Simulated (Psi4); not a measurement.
# C2H7N (ethanamine): B3LYP/6-31G(d) (spherical functions)

What is the vertical ionisation energy of C2H7N (ethanamine) at B3LYP/6-31G* (spherical functions)? Input form: a Python script.

Program for the calculation: Psi4 1.11.

1 further run of the same task is left out (set aside as unsound or not needed).

## Step 1: The structure to begin with

C2H7N: 10 atoms, total charge 0, spin state singlet. SMILES: `CCN`. The coordinates come from a PBE0-D4/def2-TZVP relaxation. This is one conformer, not always the lowest.

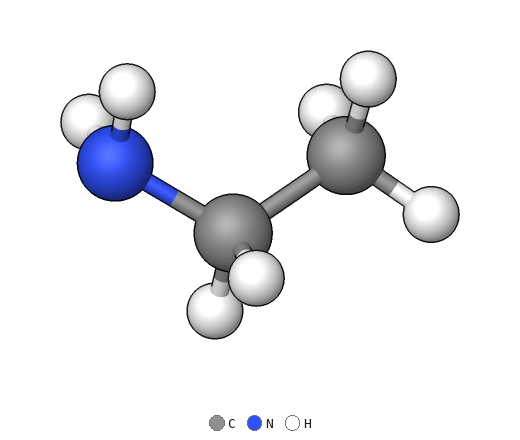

Viewed from a chosen angle; carbon grey, nitrogen blue, hydrogen white.

## Step 2: Energy and forces at B3LYP/6-31G(d) (spherical functions)

File job.py:

```python
import psi4

psi4.set_memory(1600000000)
psi4.set_num_threads(1)
psi4.core.set_output_file('output.dat', False)

mol = psi4.geometry("""
C     -0.786000     0.493000    -0.521100
C      0.079100    -0.652700    -0.018000
N      1.196800    -0.274900     0.831400
H     -1.603400     0.130900    -1.151600
H     -0.194800     1.198600    -1.112400
H     -1.227000     1.045500     0.313900
H      0.480900    -1.211500    -0.869300
H     -0.539300    -1.362800     0.540400
H      0.864200     0.221000     1.650200
H      1.812700     0.361800     0.339500
symmetry c1
""")

psi4.set_options({
    'reference': 'rks',
    'puream': True,
    'e_convergence': 1e-09,
    'd_convergence': 1e-08,
    'scf_type': 'pk',
    'dft_radial_points': 99,
    'dft_spherical_points': 590,
})

e_tot, wfn = psi4.gradient("b3lyp/6-31G*", molecule=mol, return_wfn=True)
psi4.oeprop(wfn, "MAYER_INDICES", "DIPOLE", "QUADRUPOLE", title="B3LYP")
print('gradient / Eh bohr^-1')
print(e_tot.np.round(6))
print(f'energy = {wfn.energy():.10f} Eh')
```

Command:

```bash
$ python job.py
```

output.dat:

```text
[...]
  Running in c1 symmetry.
[...]
  Nuclear repulsion =   83.057808047011150
[...]
  Multiplicity = 1
[...]
  Nalpha       = 13
  Nbeta        = 13
[...]
    Number of basis functions: 56
[...]
   @RKS iter   1:  -134.83511642167153   -2.03486e-01   1.45006e-02 DIIS/ADIIS
[...]
   @RKS iter  10:  -135.16788988118245   -7.41807e-12   7.82333e-09 DIIS
[...]
    Orbital Energies [Eh]
    ---------------------
    Doubly Occupied:
       1A    -14.297186     2A    -10.193962     3A    -10.162927
       4A     -0.876554     5A     -0.725356     6A     -0.606212
       7A     -0.494628     8A     -0.435643     9A     -0.409495
      10A     -0.402421    11A     -0.357795    12A     -0.335699
      13A     -0.226579
[...]
  @RKS Final Energy:  -135.16788988118245
   => Energetics <=
    Nuclear Repulsion Energy =             83.0578080470111502
    One-Electron Energy =                -345.5181998663148306
    Two-Electron Energy =                 143.8262279018172194
    DFT Exchange-Correlation Energy =     -16.5337259636959679
    Empirical Dispersion Energy =           0.0000000000000000
    VV10 Nonlocal Energy =                  0.0000000000000000
    Total Energy =                       -135.1678898811824467
[...]
  -Total Gradient:
     Atom            X                  Y                   Z
    ------   -----------------  -----------------  -----------------
       1        0.002898070537    -0.002669623752     0.001836157060
       2        0.001001373321     0.003813978716     0.001122729312
       3       -0.005338208139     0.005469128451    -0.003405435037
       4        0.002038016303     0.000344997181     0.001504229638
       5       -0.001037474338    -0.001808049807     0.001397067166
       6        0.001183661483    -0.001487833349    -0.001663149188
       7       -0.000974102984     0.001142060687     0.001614068600
       8        0.001083660911     0.001438257270    -0.001239715408
       9        0.001646012477    -0.002781138737    -0.003431777974
      10       -0.002502170712    -0.003461714033     0.002264993680
[...]
 Multipole Moments:
 ------------------------------------------------------------------------------------
     Multipole            Electronic (a.u.)      Nuclear  (a.u.)        Total (a.u.)
 ------------------------------------------------------------------------------------
 L = 1.  Multiply by 2.5417464519 to convert [e a0] to [Debye]
 Dipole X            :          1.2941540           -1.5298814           -0.2357274
 Dipole Y            :         -0.6720547            1.1434262            0.4713715
 Dipole Z            :          0.8643177           -0.9842426           -0.1199249
 Magnitude           :                                                    0.5405002
 L = 2.  Multiply by 1.3450342976 to convert [e a0^2] to [Debye ang]
 Quadrupole XX       :        -94.3229219           78.3136968          -16.0092251
 Quadrupole XY       :         20.9517454          -19.0165274            1.9352180
[...]
```

The script printed:

```text
gradient / Eh bohr^-1
[[ 0.002898 -0.00267   0.001836]
 [ 0.001001  0.003814  0.001123]
 [-0.005338  0.005469 -0.003405]
 [ 0.002038  0.000345  0.001504]
 [-0.001037 -0.001808  0.001397]
 [ 0.001184 -0.001488 -0.001663]
 [-0.000974  0.001142  0.001614]
 [ 0.001084  0.001438 -0.00124 ]
 [ 0.001646 -0.002781 -0.003432]
 [-0.002502 -0.003462  0.002265]]
energy = -135.1678898812 Eh
```

Run time: 16 s. Hardware: 1 thread of AMD EPYC 7R43 (Zen 3), shared host; peak memory 1.1 GiB.

## Step 3: The doublet cation: a single-point energy at UB3LYP/6-31G(d) (spherical functions)

File c2h7n.xyz:

```xyz
10
C2H7N
C     -0.786000     0.493000    -0.521100
C      0.079100    -0.652700    -0.018000
N      1.196800    -0.274900     0.831400
H     -1.603400     0.130900    -1.151600
H     -0.194800     1.198600    -1.112400
H     -1.227000     1.045500     0.313900
H      0.480900    -1.211500    -0.869300
H     -0.539300    -1.362800     0.540400
H      0.864200     0.221000     1.650200
H      1.812700     0.361800     0.339500
```

File calc.py:

```python
import psi4

psi4.set_memory('1600 MB')
psi4.set_num_threads(1)
psi4.set_output_file('run.log', False)

with open('c2h7n.xyz') as f:
    atoms = ''.join(f.readlines()[2:])
molecule = psi4.geometry('1 2\n' + atoms + 'symmetry c1')

psi4.set_options({
    'reference': 'uks',
    'puream': True,
    'e_convergence': 1e-09,
    'd_convergence': 1e-08,
    'scf_type': 'pk',
    'dft_radial_points': 99,
    'dft_spherical_points': 590,
    'maxiter': 200,
})

e, wfn = psi4.energy('b3lyp/6-31G*', molecule=molecule, return_wfn=True)
psi4.oeprop(wfn, 'MAYER_INDICES', 'QUADRUPOLE', 'LOWDIN_CHARGES')
print(f'total energy {e:.8f} hartree = {e * 27.211386:.5f} eV')
```

Command:

```bash
$ python calc.py
```

run.log:

```text
[...]
  Running in c1 symmetry.
[...]
  Nuclear repulsion =   83.057808047011150
[...]
  Multiplicity = 2
[...]
  Nalpha       = 13
  Nbeta        = 12
[...]
    Number of basis functions: 56
[...]
   @UKS iter   1:  -134.67273273120432   -4.11025e-02   9.75776e-03 DIIS/ADIIS
[...]
   @UKS iter  13:  -134.83049632686027   -1.13687e-12   4.54415e-09 DIIS
[...]
   @S^2 Observed:                7.534531933E-01
[...]
    Orbital Energies [Eh]
    ---------------------
    Alpha Occupied:
       1A    -14.698274     2A    -10.462161     3A    -10.401816
       4A     -1.227055     5A     -0.992139     6A     -0.871640
       7A     -0.818532     8A     -0.725170     9A     -0.705145
      10A     -0.663372    11A     -0.601611    12A     -0.587175
      13A     -0.572953
    Alpha Virtual:
      14A     -0.163090    15A     -0.110178    16A     -0.081145
      17A     -0.059287    18A     -0.045736    19A     -0.034256
      20A     -0.014272    21A     -0.013085    22A      0.027425
      23A      0.284780    24A      0.311994    25A      0.324248
[...]
  @UKS Final Energy:  -134.83049632686027
   => Energetics <=
    Nuclear Repulsion Energy =             83.0578080470111502
    One-Electron Energy =                -338.2057817992960054
    Two-Electron Energy =                 136.5660390375270197
    DFT Exchange-Correlation Energy =     -16.2485616121024172
    Empirical Dispersion Energy =           0.0000000000000000
    VV10 Nonlocal Energy =                  0.0000000000000000
    Total Energy =                       -134.8304963268602421
[...]
 Multipole Moments:
 ------------------------------------------------------------------------------------
     Multipole            Electronic (a.u.)      Nuclear  (a.u.)        Total (a.u.)
 ------------------------------------------------------------------------------------
 L = 1.  Multiply by 2.5417464519 to convert [e a0] to [Debye]
 Dipole X            :          2.0893619           -1.5298814            0.5594805
 Dipole Y            :         -0.8558692            1.1434262            0.2875570
 Dipole Z            :          1.4201152           -0.9842426            0.4358726
 Magnitude           :                                                    0.7653054
 L = 2.  Multiply by 1.3450342976 to convert [e a0^2] to [Debye ang]
 Quadrupole XX       :        -87.3057632           78.3136968           -8.9920664
 Quadrupole XY       :         19.8387566          -19.0165274            0.8222292
[...]
```

Standard output:

```text
total energy -134.83049633 hartree = -3668.92468 eV
```

Wall time 26 s (1 thread of AMD EPYC 7R43 (Zen 3), shared host); peak memory 1.1 GiB.

## Step 4: Outcome

At B3LYP/6-31G* (spherical functions):

| quantity | value |
| --- | --- |
| singlet C2H7N: total energy | -135.16789 Eh |
| singlet C2H7N: dipole moment | 1.37 D |
| singlet C2H7N: HOMO energy | -6.17 eV |
| singlet C2H7N: LUMO energy | 2.28 eV |
| singlet C2H7N: HOMO–LUMO gap | 8.44 eV |
| singlet C2H7N: largest force on an atom | 0.430 eV/Å |
| doublet cation: total energy | -134.83050 Eh |
| doublet cation: HOMO energy (highest over α and β) | -15.54 eV |
| doublet cation: LUMO energy (lowest over α and β) | -12.10 eV |
| doublet cation: ⟨S²⟩ | 0.753 |
| vertical ionisation energy (to the doublet cation) | 9.181 eV |

What this shows: The vertical ionisation energy comes to 9.18 eV (212 kcal/mol). The largest force (singlet C2H7N) is 0.43 eV/Å: the shape isn't a stationary point for this species at this level. −ε(HOMO) before ionisation, 6.17 eV, is 3.02 eV below this ionisation energy.
